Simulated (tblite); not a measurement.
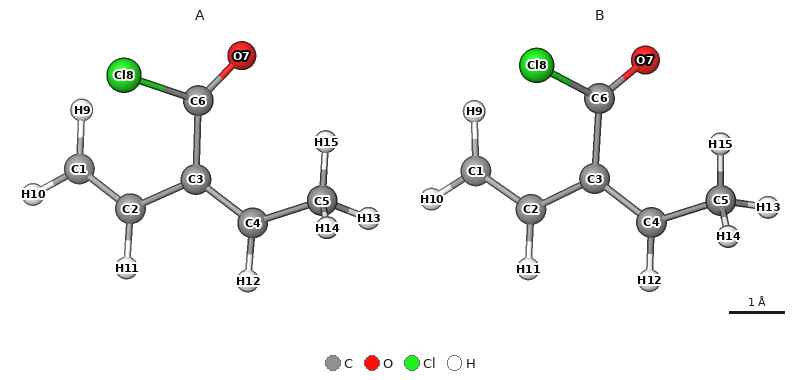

Two geometries of C₆H₇ClO, drawn at one scale. One is the start of a relaxation, the other its converged end. A ball-and-stick model, seen at a tilt.

Level of theory: GFN2-xTB geometry optimisation, gas phase in tblite 0.8.0. 

Question: Which one is relaxed?

Answer: Structure A is the relaxed one. The largest move after the best rigid fit is that of Cl8, 0.32 Å. Largest moves by element: Cl 0.32 Å, H 0.30 Å, O 0.26 Å, C 0.07 Å. Among the contacts that change: C6–O7 1.227 → 1.185 Å, C3–C6 1.505 → 1.472 Å, C1–C2 1.355 → 1.327 Å, C6–Cl8 1.759 → 1.785 Å. Among the angles between lasting bonds that change: C3–C6–O7 119.3° → 129.8°, C3–C6–Cl8 116.8° → 110.8°, O7–C6–Cl8 124.0° → 119.3°. The energy falls by 5.56 kcal/mol in 69 geometry steps. The run took 0.36 s on 1 thread of Arm Neoverse V2 (shared host).
